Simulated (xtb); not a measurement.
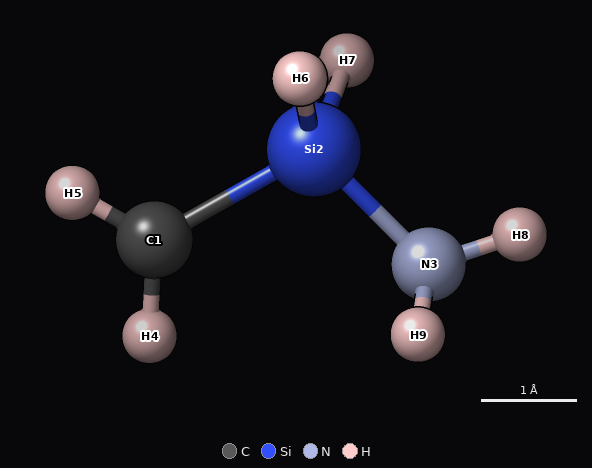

*The input geometry (ball-and-stick view, seen on its broad side; atoms are numbered from 1 in the order of the input).*

CH6NSi: geometry relaxation (part 1 of 4)

- system: CH6NSi, multiplicity 2, SMILES [CH2][SiH2]N
- method: GFN2-xTB (xtb 6.7.1)

**Input file (mol.xyz)**
```
9
CH6NSi
C     -1.002040     0.671600    -1.022770
Si     0.591030     0.256670     0.001910
N      0.136400    -1.063640     1.001610
H     -1.868090     0.077920    -0.990290
H     -0.987340     1.387460    -1.711520
H      1.005900     1.464240     0.510300
H      1.737680    -0.365310    -0.818230
H      0.869790    -1.500160     1.540590
H     -0.652060    -0.858240     1.563480
```

Launched with:
```bash
xtb mol.xyz --chrg 0 -u 1 --ohess extreme | tee xtb.out
```

**Output**
```
* xtb version 6.7.1
   ID    Z sym.   atoms
    1    6 C      1
    2   14 Si     2
    3    7 N      3
    4    1 H      4-9

           -------------------------------------------------
          |                Calculation Setup                |
           -------------------------------------------------

          program call               : xtb mol.xyz --chrg 0 -u 1 --ohess extreme
          coordinate file            : mol.xyz
          omp threads                :                     1

           -------------------------------------------------
          |                 G F N 2 - x T B                 |
           -------------------------------------------------

      * Hamiltonian:
        H0-scaling (s, p, d)           1.850000    2.230000    2.230000
        zeta-weighting                 0.500000
      * Dispersion:
        s8                             2.700000
        a1                             0.520000
        a2                             5.000000
        s9                             5.000000
      * Repulsion:
        kExp                           1.500000    1.000000
        rExp                           1.000000
      * Coulomb:
        alpha                          2.000000
        third order                    shell-resolved
        anisotropic                    true
        a3                             3.000000
        a5                             4.000000
        cn-shift                       1.200000
        cn-exp                         4.000000
        max-rad                        5.000000

          ...................................................
          :                      SETUP                      :
          :.................................................:
          :  # basis functions                  24          :
          :  # atomic orbitals                  23          :
          :  # shells                           13          :
          :  # electrons                        19          :
          :  max. iterations                   250          :
          :  Hamiltonian                  GFN2-xTB          :
          :  restarted?                      false          :
          :  GBSA solvation                  false          :
          :  PC potential                    false          :
          :  electronic temp.          300.0000000     K    :
          :  accuracy                    1.0000000          :
          :  -> integral cutoff          0.2500000E+02      :
          :  -> integral neglect         0.1000000E-07      :
          :  -> SCF convergence          0.1000000E-05 Eh   :
          :  -> wf. convergence          0.1000000E-03 e    :
          :  Broyden damping             0.4000000          :
          :  net charge                          0          :
          :  unpaired electrons                  1          :
          ...................................................

 iter      E             dE          RMSdq      gap      omega  full diag
   1     -9.8633910 -0.986339E+01  0.561E+00    5.13       0.0  T
   2     -9.9004314 -0.370403E-01  0.338E+00    4.45       1.0  T
   3     -9.9020823 -0.165097E-02  0.182E+00    4.89       1.0  T
   4     -9.9019676  0.114751E-03  0.815E-01    4.45       1.0  T
   5     -9.9032487 -0.128114E-02  0.419E-01    4.75       1.0  T
   6     -9.9035040 -0.255308E-03  0.114E-01    4.67       1.0  T
   7     -9.9035207 -0.167200E-04  0.463E-02    4.70       1.0  T
   8     -9.9035212 -0.407697E-06  0.191E-02    4.70       1.7  T
   9     -9.9035221 -0.946604E-06  0.619E-03    4.69       5.4  T
  10     -9.9035222 -0.121355E-06  0.136E-03    4.69      24.5  T
  11     -9.9035222 -0.741731E-08  0.344E-04    4.69      97.0  T
  12     -9.9035222 -0.529958E-10  0.597E-05    4.69     558.2  T

   *** convergence criteria satisfied after 12 iterations ***

         #    Occupation            Energy/Eh            Energy/eV
      -------------------------------------------------------------
         1        2.0000           -0.7074515             -19.2507
       ...           ...                  ...                  ...
         4        2.0000           -0.5089281             -13.8486
         5        2.0000           -0.4648196             -12.6484
         6        2.0000           -0.4483744             -12.2009
         7        2.0000           -0.4094021             -11.1404
         8        2.0000           -0.3996257             -10.8744
         9        2.0000           -0.3822965             -10.4028
        10        1.0000           -0.3242452              -8.8232 (HOMO)
        11                         -0.1518488              -4.1320 (LUMO)
        12                         -0.1476403              -4.0175
        13                         -0.0960797              -2.6145
        14                         -0.0126485              -0.3442
        15                         -0.0058498              -0.1592
       ...                                ...                  ...
        23                          0.9491688              25.8282
      -------------------------------------------------------------
                  HL-Gap            0.1723964 Eh            4.6911 eV
             Fermi-level           -0.2956589 Eh           -8.0453 eV

 SCC (total)                   0 d,  0 h,  0 min,  0.004 sec
 SCC setup                      ...        0 min,  0.000 sec (  1.887%)
 Dispersion                     ...        0 min,  0.000 sec (  0.862%)
 classical contributions        ...        0 min,  0.000 sec (  0.326%)
 integral evaluation            ...        0 min,  0.001 sec ( 13.050%)
 iterations                     ...        0 min,  0.002 sec ( 55.448%)
 molecular gradient             ...        0 min,  0.001 sec ( 25.320%)
 printout                       ...        0 min,  0.000 sec (  2.914%)

         :::::::::::::::::::::::::::::::::::::::::::::::::::::
         ::                     SUMMARY                     ::
         :::::::::::::::::::::::::::::::::::::::::::::::::::::
         :: total energy              -9.754814847969 Eh    ::
         :: gradient norm              0.143822507723 Eh/a0 ::
         :: HOMO-LUMO gap              4.691146178220 eV    ::
         ::.................................................::
         :: SCC energy                -9.903520114487 Eh    ::
         :: -> isotropic ES            0.024039852994 Eh    ::
         :: -> anisotropic ES          0.005296609469 Eh    ::
         :: -> anisotropic XC          0.005703640860 Eh    ::
         :: -> dispersion             -0.004046241611 Eh    ::
         :: repulsion energy           0.148705266518 Eh    ::
         :: add. restraining           0.000000000000 Eh    ::
         :: total charge              -0.000000000000 e     ::
         :::::::::::::::::::::::::::::::::::::::::::::::::::::

      -----------------------------------------------------------
     |                   =====================                   |
     |                        A N C O P T                        |
     |                   =====================                   |
     |               Approximate Normal Coordinate               |
     |                Rational Function Optimizer                |
      -----------------------------------------------------------
      -----------------------------------------------------------
     |                   =====================                   |
     |                        A N C O P T                        |
     |                   =====================                   |
     |               Approximate Normal Coordinate               |
     |                Rational Function Optimizer                |
      -----------------------------------------------------------

          ...................................................
          :                      SETUP                      :
          :.................................................:
          :   optimization level           extreme          :
          :   max. optcycles                   200          :
          :   ANC micro-cycles                  20          :
          :   degrees of freedom                21          :
          :.................................................:
          :   RF solver                   davidson          :
          :   write xtbopt.log                true          :
          :   linear?                        false          :
          :   energy convergence         0.5000000E-07 Eh   :
          :   grad. convergence          0.5000000E-04 Eh/α :
          :   maxmium RF displ.          1.0000000          :
          :   Hlow (freq-cutoff)         0.1000000E-01      :
          :   Hmax (freq-cutoff)         5.0000000          :
          :   S6 in model hess.         20.0000000          :
          ...................................................

generating ANC from exact Hessian ...
Using Lindh-Hessian (1995)
 Shifting diagonal of input Hessian by    4.1148939635612435E-003
 Lowest  eigenvalues of input Hessian
    0.000000    0.000000    0.000000    0.000000    0.000000    0.000000
    0.010000    0.011439    0.013396    0.016031    0.025214    0.032172
    0.036957    0.043690    0.058517    0.099792    0.136842    0.200435
 Highest eigenvalues
    0.596986    0.859258    1.099095    1.346106    1.416449    1.558282

........................................................................
.............................. CYCLE    1 ..............................
........................................................................

 iter      E             dE          RMSdq      gap      omega  full diag
   1     -9.9035222 -0.990352E+01  0.172E-05    4.69       0.0  T
   2     -9.9035222 -0.300204E-12  0.730E-06    4.69    4568.9  T
   3     -9.9035222 -0.888178E-14  0.483E-06    4.69    6901.9  T
     SCC iter.                  ...        0 min,  0.001 sec
     gradient                   ...        0 min,  0.001 sec
 * total energy  :    -9.7548148 Eh     change       -0.5282885E-11 Eh
   gradient norm :     0.1438224 Eh/α   predicted     0.0000000E+00 (-100.00%)
   displ. norm   :     0.2037183 α      lambda       -0.2235280E-01
   maximum displ.:     0.0899576 α      in ANC's #16, #18, #10, ...

........................................................................
.............................. CYCLE    2 ..............................
........................................................................

 iter      E             dE          RMSdq      gap      omega  full diag
   1     -9.8967487 -0.989675E+01  0.507E-01    4.83       0.0  T
   2     -9.8969105 -0.161825E-03  0.401E-01    4.94       1.0  T
   3     -9.8969265 -0.159810E-04  0.240E-01    4.90       1.0  T
   4     -9.8969171  0.938001E-05  0.803E-02    4.94       1.0  T
   5     -9.8969350 -0.178844E-04  0.339E-02    4.91       1.0  T
   6     -9.8969356 -0.596880E-06  0.104E-02    4.91       3.2  T
   7     -9.8969356 -0.162593E-07  0.371E-03    4.91       9.0  T
   8     -9.8969356 -0.108364E-07  0.140E-03    4.91      23.8  T
   9     -9.8969356 -0.339865E-09  0.224E-04    4.91     148.5  T
  10     -9.8969356 -0.254055E-10  0.555E-05    4.91     601.1  T
     SCC iter.                  ...        0 min,  0.001 sec
     gradient                   ...        0 min,  0.001 sec
 * total energy  :    -9.7686795 Eh     change       -0.1386469E-01 Eh
   gradient norm :     0.0370700 Eh/α   predicted    -0.1164024E-01 ( -16.04%)
   displ. norm   :     0.1607637 α      lambda       -0.2964690E-02
   maximum displ.:     0.0734741 α      in ANC's #7, #4, #1, ...

........................................................................
.............................. CYCLE    3 ..............................
........................................................................

 iter      E             dE          RMSdq      gap      omega  full diag
   1     -9.8971978 -0.989720E+01  0.606E-01    4.96       0.0  T
   2     -9.8972352 -0.374466E-04  0.427E-01    4.99       1.0  T
   3     -9.8972396 -0.438397E-05  0.892E-02    4.97       1.0  T
   4     -9.8972419 -0.227170E-05  0.302E-02    4.98       1.1  T
   5     -9.8972420 -0.160593E-06  0.649E-03    4.98       5.1  T
   6     -9.8972421 -0.575123E-07  0.519E-03    4.98       6.4  T
   7     -9.8972421 -0.330385E-07  0.202E-03    4.98      16.5  T
   8     -9.8972421 -0.208189E-09  0.996E-04    4.98      33.5  T
   9     -9.8972421 -0.392715E-09  0.579E-05    4.98     575.4  T
     SCC iter.                  ...        0 min,  0.001 sec
     gradient                   ...        0 min,  0.001 sec
 * total energy  :    -9.7702154 Eh     change       -0.1535878E-02 Eh
   gradient norm :     0.0070559 Eh/α   predicted    -0.1520655E-02 (  -0.99%)
   displ. norm   :     0.0659580 α      lambda       -0.2201327E-03
   maximum displ.:     0.0366351 α      in ANC's #6, #1, #3, ...

........................................................................
.............................. CYCLE    4 ..............................
........................................................................

 iter      E             dE          RMSdq      gap      omega  full diag
   1     -9.8964620 -0.989646E+01  0.162E-01    4.97       0.0  T
   2     -9.8964636 -0.153640E-05  0.101E-01    4.98       1.0  T
   3     -9.8964639 -0.318579E-06  0.191E-02    4.98       1.7  T
   4     -9.8964640 -0.853316E-07  0.883E-03    4.98       3.8  T
   5     -9.8964640  0.109948E-07  0.343E-03    4.98       9.7  T
   6     -9.8964640 -0.564789E-07  0.115E-03    4.98      29.0  T
   7     -9.8964640 -0.351033E-09  0.162E-04    4.98     206.2  T
   8     -9.8964640 -0.123084E-10  0.771E-05    4.98     432.3  T
     SCC iter.                  ...        0 min,  0.001 sec
     gradient                   ...        0 min,  0.001 sec
 * total energy  :    -9.7703585 Eh     change       -0.1431002E-03 Eh
   gradient norm :     0.0035356 Eh/α   predicted    -0.1105449E-03 ( -22.75%)
   displ. norm   :     0.0372569 α      lambda       -0.5602620E-04
   maximum displ.:     0.0171242 α      in ANC's #7, #11, #4, ...

........................................................................
.............................. CYCLE    5 ..............................
........................................................................

 iter      E             dE          RMSdq      gap      omega  full diag
   1     -9.8960864 -0.989609E+01  0.113E-01    4.97       0.0  T
   2     -9.8960869 -0.503975E-06  0.758E-02    4.97       1.0  T
   3     -9.8960867  0.187719E-06  0.118E-02    4.98       2.8  T
   4     -9.8960871 -0.329117E-06  0.527E-03    4.97       6.3  T
   5     -9.8960871 -0.460241E-07  0.224E-03    4.97      14.9  T
   6     -9.8960871 -0.985697E-08  0.530E-04    4.97      62.9  T
   7     -9.8960871 -0.255913E-09  0.593E-05    4.97     562.0  T
     SCC iter.                  ...        0 min,  0.001 sec
     gradient                   ...        0 min,  0.001 sec
 * total energy  :    -9.7703919 Eh     change       -0.3341883E-04 Eh
   gradient norm :     0.0020244 Eh/α   predicted    -0.2805061E-04 ( -16.06%)
   displ. norm   :     0.0168552 α      lambda       -0.1327590E-04
   maximum displ.:     0.0085539 α      in ANC's #4, #3, #5, ...

........................................................................
.............................. CYCLE    6 ..............................
........................................................................
```

Cost: the xtb run behind this (9 atoms in its input) took 0.2 s of wall time on one thread of Intel Xeon at 2.7 GHz. The host was shared with other jobs, which can slow a run.
